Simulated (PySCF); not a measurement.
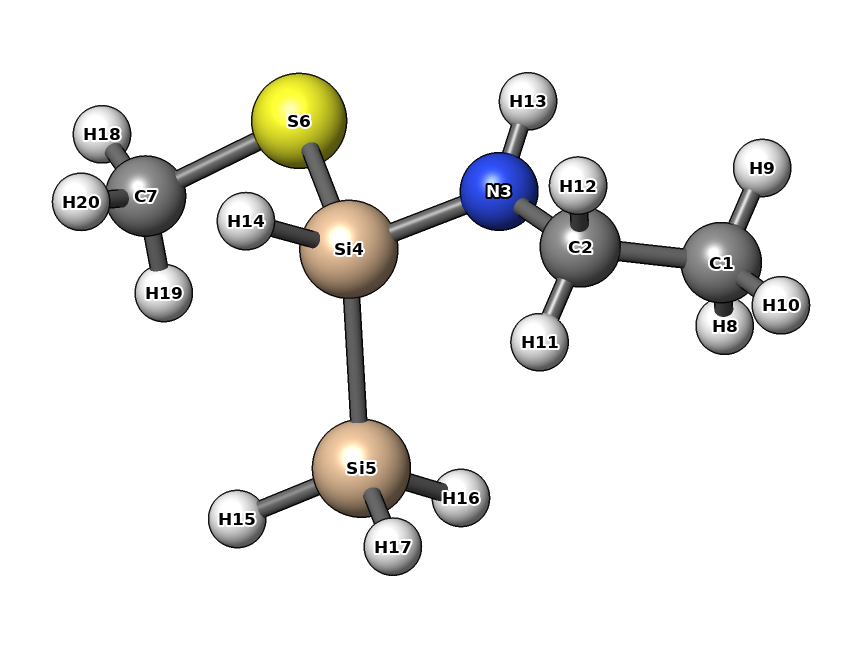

The thickness of each stick grows with its Mayer bond order. The computed structure is the end point of a GFN2-xTB optimisation. No frequency run is at hand to confirm it as a minimum. Computed with PBE0/pcSseg-1 (PySCF 2.14.0).

List the Mayer bond orders of C1–C2, C2–N3, N3–Si4, Si4–Si5, Si4–S6, S6–C7 (bonds between heavy atoms, one of each equivalent set).

```tsv
bond	Mayer order	length (Å)
C1–C2	1.05	1.525
C2–N3	0.95	1.440
N3–Si4	1.02	1.705
Si4–Si5	0.86	2.316
Si4–S6	0.93	2.161
S6–C7	1.00	1.813
```

The geometry is semi-empirical. Around Si such bond lengths and angles can be off by a tenth of an ångström or more and by several degrees, and values that hang on the shape move with them.

Timing: the PBE0/pcSseg-1 NMR shielding run behind this (20 atoms in its input) took 70 s of wall time on one thread of Arm Neoverse N1, with a peak memory of 0.93 GiB. The host was shared with other jobs.
